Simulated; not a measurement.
# Calculations on ThFeSi

## 1. Relaxation

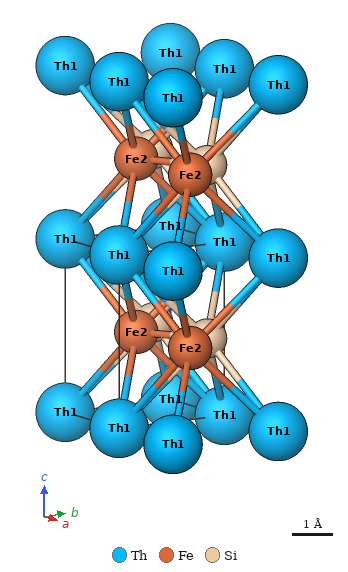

Solid ThFeSi (built on the BaPtSb type) (coarse preliminary run), before the relaxation. The picture is a ball-and-stick view of the cell of the calculation, repeated 2 × 1 × 2 with one cell outlined, seen slightly off an axis.

These are results of an electronic-structure code, DFT PBEsol, scalar-relativistic, plane waves, PAW, not measurements.

Input file:
```yaml
crystal:
  lattice:
    - [4.1110641632, 0.0, 0.0]
    - [-2.0555320816, 3.5602860019, 0.0]
    - [0.0, 0.0, 4.4274393325]
  atoms:
    - { symbol: Th, position: [0.0, 0.0, 0.0] }
    - { symbol: Fe, position: [0.6666666667, 0.3333333333, 0.5], spin: 1.92 }
    - { symbol: Si, position: [0.3333333333, 0.6666666667, 0.5] }
basis:
  ecutwfc: 420
  ecutrho_ratio: 4
kpoints:
  mp_grid: { grid: [6, 6, 4] }
hamiltonian:
  xc: pbesol
scf:
  occupations: { method: gaussian, width: 0.05 }
  lower_state_search: "off"
output:
  forces: true
  stress: true
  eigenvalues: true
  populations: true
magnetization:
  spin_polarized: true
relax:
  f_tol: 0.04
  max_steps: 40
  cell: { stress_tol: 0.4, fix: [volume] }
checkpoint:
  read: start.run
  write: ck
  compress: false
  write_wavefunctions: false
  write_every: 100000
```

Where does the relaxation end?

Answer. The energy falls by 44.6 meV per cell of the calculation in 2 accepted moves (3 points after the start). All forces vanish by symmetry, so only the cell relaxes. The pressure goes from −11.44 to −11.90 GPa. At 1 point the geometry stayed and the basis and grid were re-selected for the new cell (energy shift of 0.1 meV per cell of the calculation at most each time). The atoms keep their places relative to the cell (all moves are under 0.005 Å). The drawn cell changes at constant volume: a = b 4.111 → 4.198 Å (+2.1 %), c 4.427 → 4.246 Å (−4.1 %). Some distances before and after: Fe2–Si3 2.374 → 2.424 Å, Th1–Si3 3.246 → 3.222 Å, Th1–Fe2 3.246 → 3.222 Å. The space group stays P-6m2 (No. 187). The run took of the order of 70 core-seconds on a shared host.

History of the run:

| step | E − E(0), meV/atom | pressure, GPa | note |
| --- | --- | --- | --- |
| 0 | 0.00 | -11.44 |  |
| 1 | -13.64 | -11.74 |  |
| 2 | -14.82 | -11.91 |  |
| 3 | -14.87 | -11.90 | same geometry, new basis |

The structure at the end:

```
CELL_PARAMETERS angstrom
4.19787 0.00000 0.00000
-2.09894 3.63546 0.00000
0.00000 0.00000 4.24622
ATOMIC_POSITIONS crystal
Th 0.00000 0.00000 0.00000
Fe 0.66667 0.33333 0.50000
Si 0.33333 0.66667 0.50000
```

After the run, drawn alike:

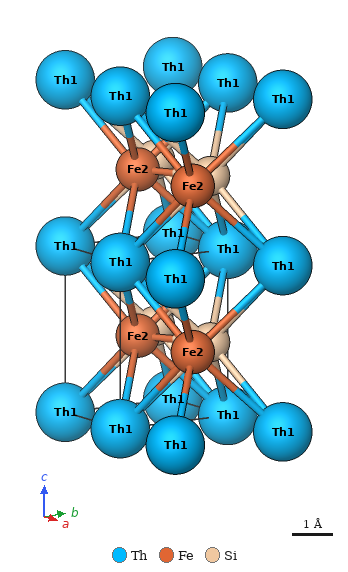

## 2. Relaxation

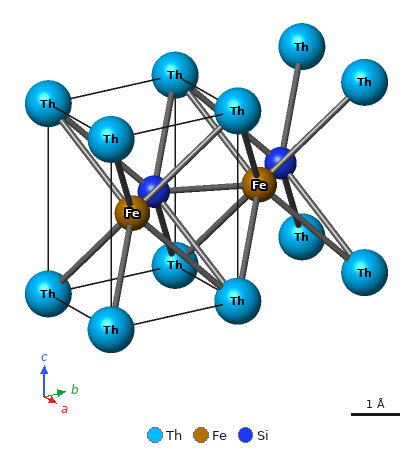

This is the input geometry for a relaxation of crystalline ThFeSi (built on the BaPtSb type). Style: ball-and-stick. Shown: the cell of the calculation, repeated 1 × 2 × 1 with one cell outlined, slightly off an axis.

Method: DFT PBEsol, scalar-relativistic, plane waves, PAW.

Input file:
```yaml
crystal:
  lattice:
    - [4.0338839191, 0.0, 0.0]
    - [-2.0169419595, 3.4934459498, 0.0]
    - [0.0, 0.0, 4.0539146229]
  atoms:
    - { symbol: Th, position: [0.0, 0.0, 0.0] }
    - { symbol: Fe, position: [0.6666666667, 0.3333333333, 0.5], spin: 1.64 }
    - { symbol: Si, position: [0.3333333333, 0.6666666667, 0.5] }
basis:
  ecutwfc: 420
  ecutrho_ratio: 4
kpoints:
  mp_grid: { grid: [10, 10, 8] }
hamiltonian:
  xc: pbesol
scf:
  occupations: { method: gaussian, width: 0.05 }
  lower_state_search: "off"
output:
  forces: true
  stress: true
  eigenvalues: true
  populations: true
magnetization:
  spin_polarized: true
relax:
  f_tol: 0.01
  max_steps: 40
  cell: { stress_tol: 0.1, fix: [volume] }
checkpoint:
  read: start.run
  write: ck
  compress: false
  write_wavefunctions: false
  write_every: 100000
```

What does the optimiser find from here?

Answer. No atom moves by more than 0.005 Å relative to the cell. The drawn cell changes at constant volume: a = b 4.034 → 4.060 Å (+0.6 %), c 4.054 → 4.002 Å (−1.3 %). Near-neighbour distances that change, for instance: Fe2–Si3 2.329 → 2.344 Å, Th1–Si3 3.087 → 3.082 Å, Th1–Fe2 3.087 → 3.082 Å. The space group stays P-6m2 (No. 187). Over 2 accepted moves (3 points after the start) the energy falls by 1.1 meV per atom. All forces vanish by symmetry, so only the cell relaxes. The pressure goes from −0.11 to −0.25 GPa. At 1 point the geometry stayed and the basis and grid were re-selected for the new cell (energy shift of less than 0.05 meV per atom at most each time).

Step by step:

```csv
step,"E − E(0), meV/atom","pressure, GPa",note
0,0.00,-0.11,
1,-0.91,-0.17,
2,-1.13,-0.26,
3,-1.13,-0.25,"same geometry, new basis"
```

The structure at the end:

```
CELL_PARAMETERS angstrom
4.05977 0.00000 0.00000
-2.02988 3.51586 0.00000
0.00000 0.00000 4.00238
ATOMIC_POSITIONS crystal
Th 0.00000 0.00000 0.00000
Fe 0.66667 0.33333 0.50000
Si 0.33333 0.66667 0.50000
```

The end point in the same view:

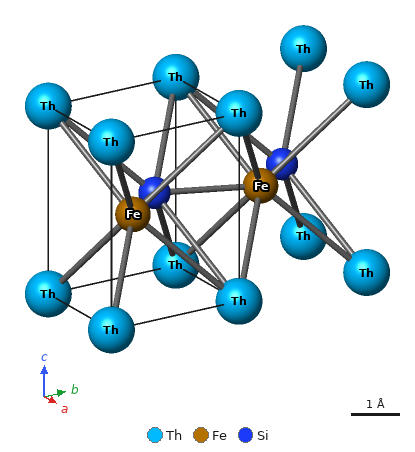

## 3. A change

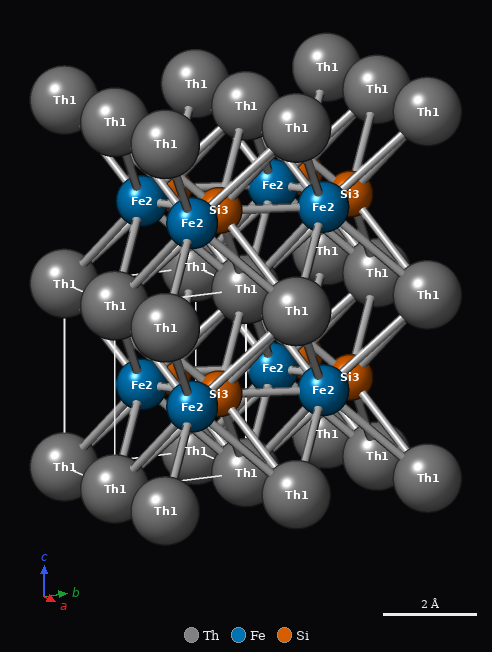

Reference structure: solid ThFeSi (built on the BaPtSb type). Style: ball-and-stick. Shown: the cell of the calculation, repeated 2 × 2 × 2 with one cell outlined, slightly off an axis.

These are results of an electronic-structure code, DFT PBEsol, scalar-relativistic, plane waves, PAW, not measurements. Set-up: plane-wave cutoff 420 eV; k-point mesh 10 × 10 × 8; occupations gaussian; smearing width 0.05 eV; collinear spin.

The variant: The volume is changed by −1.8 %. The cell's shape and the atoms are relaxed at that volume.

What does the calculation give for the changed structure?

The energy rises by 2.9 meV per atom. Pressure: 0.2 GPa before, 2.4 GPa after. The absolute magnetisation per cell goes from 1.77 to 1.68 μB (net moment 1.57 and 1.50 μB). Cell: a = b 4.054 → 4.039 Å (−0.4 %), c 3.997 → 3.955 Å (−1.1 %). Volume −1.8 %. The atoms keep their places relative to the cell (all moves are under 0.005 Å). Among the bonded contacts that change: Fe–Th 3.078 → 3.057 Å, Si–Th 3.078 → 3.057 Å, Fe–Si 2.341 → 2.332 Å. The space group stays P-6m2 (No. 187).

## 4. A change

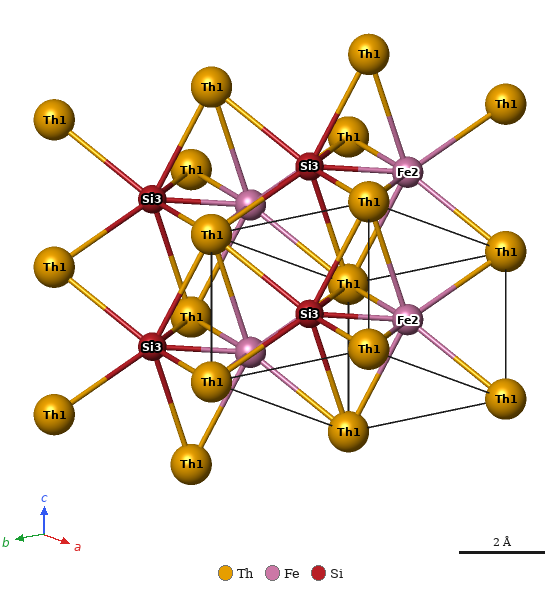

Reference structure: crystalline ThFeSi (built on the BaPtSb type). A ball-and-stick model of the cell of the calculation, repeated 1 × 2 × 2 with one cell outlined, seen from a free direction.

The calculation used DFT PBEsol, scalar-relativistic, plane waves, PAW. (plane-wave cutoff 420 eV; k-point mesh 10 × 10 × 8; occupations gaussian; smearing width 0.05 eV; collinear spin)

Change: The cell is strained by +1.0 % along c and none across it (volume +1.0 %), the atoms keeping their fractional coordinates. No relaxation follows.

Input file:
```yaml
crystal:
  lattice:
    - [4.0568763593, 0.0, 0.0]
    - [-2.0284381797, 3.5133579872, 0.0]
    - [0.0, 0.0, 4.0395253834]
  atoms:
    - { symbol: Th, position: [0.0, 0.0, 0.0] }
    - { symbol: Fe, position: [0.6666666667, 0.3333333333, 0.5], spin: 1.56 }
    - { symbol: Si, position: [0.3333333333, 0.6666666667, 0.5] }
basis:
  ecutwfc: 420
  ecutrho_ratio: 4
kpoints:
  mp_grid: { grid: [10, 10, 8] }
hamiltonian:
  xc: pbesol
scf:
  occupations: { method: gaussian, width: 0.05 }
output:
  forces: true
  stress: true
  eigenvalues: true
  populations: true
magnetization:
  spin_polarized: true
```

Predict the response.

Near-neighbour distances before and after: Si–Th 3.080 → 3.093 Å, Fe–Th 3.080 → 3.093 Å. The space group stays P-6m2 (No. 187). The energy changes by less than 1 meV per atom. The pressure goes from 0.0 to −1.1 GPa. The principal stresses (compression positive) are −1.5 GPa along c and −0.8 GPa across it. All forces vanish by symmetry. The absolute magnetisation per cell goes from 1.78 to 1.81 μB (net moment 1.58 and 1.60 μB).
